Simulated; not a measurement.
The calculation's input:

```
crystal:
  periodic: [false, false, false]
  atoms:
    - symbol: C
      position_ang: [1.215209, -1.390973, -1.038679]
    - symbol: F
      position_ang: [0.128171, -2.097536, -1.544011]
    - symbol: F
      position_ang: [2.409649, 1.130124, 0.128472]
    - symbol: Sn
      position_ang: [0.582862, 0.687671, -0.473137]
    - symbol: H
      position_ang: [1.624290, -1.922522, -0.158106]
    - symbol: H
      position_ang: [2.018926, -1.356306, -1.799080]
basis:
  gaussian:
    orbitals: def2-TZVPD
output:
  forces: true
  orbitals: {seedname: orbitals}
hamiltonian:
  xc: pbe0
```

Command:

```sh
dft run input.yaml --threads 1 --pin off --max-ram 2610MiB --events-out events.jsonl --progress --plain --runs-dir runs
```

Geometry: B3LYP-D3(BJ)/def2-SVP; core potentials replace the inner electrons of Sn.

Level of theory: isolated molecule in a Gaussian basis; Kohn-Sham density functional theory, functional PBE0.

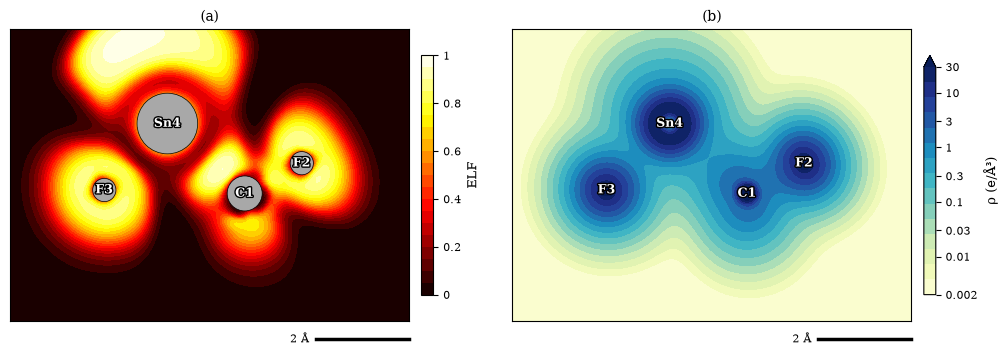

CH2F2Sn (SMILES F[CH2][Sn][F]). (a) ELF; (b) electron density on the plane of atoms F2, C1 and Sn4. Grey discs cover the atomic cores in the ELF map.

Question: Read the bonding off the picture.

Answer:
- Atoms in the plane: C, F and Sn.
- C–F (1.39 Å): ρ is about 2 e/Å³ halfway, with its minimum of 1.6 e/Å³ about 0.5 Å from C; the ELF peaks at about 0.80 between the atoms, as expected for a shared but strongly polarised pair.
- Sn–F (1.97 Å): the density is about 0.74 e/Å³ at the midpoint; the ELF peaks at about 0.85 in the valence shell of F, 0.5 Å from its nucleus, and drops to about 0.15 between the two atoms.
- C–Sn (2.25 Å): ρ at the midpoint is about 0.64 e/Å³; the ELF peaks at about 0.95 in the valence shell of C, 0.7 Å from its nucleus, and drops to about 0.20 between the two atoms.
- The ELF also peaks beside F3 and F2, away from the bonds: lone-pair regions.

Timing: the run behind this (6 atoms in its input) needed 19 s of wall time on one thread of Intel Xeon at 2.5 GHz (Skylake/Cascade Lake). The host was shared, and the program was a development build.
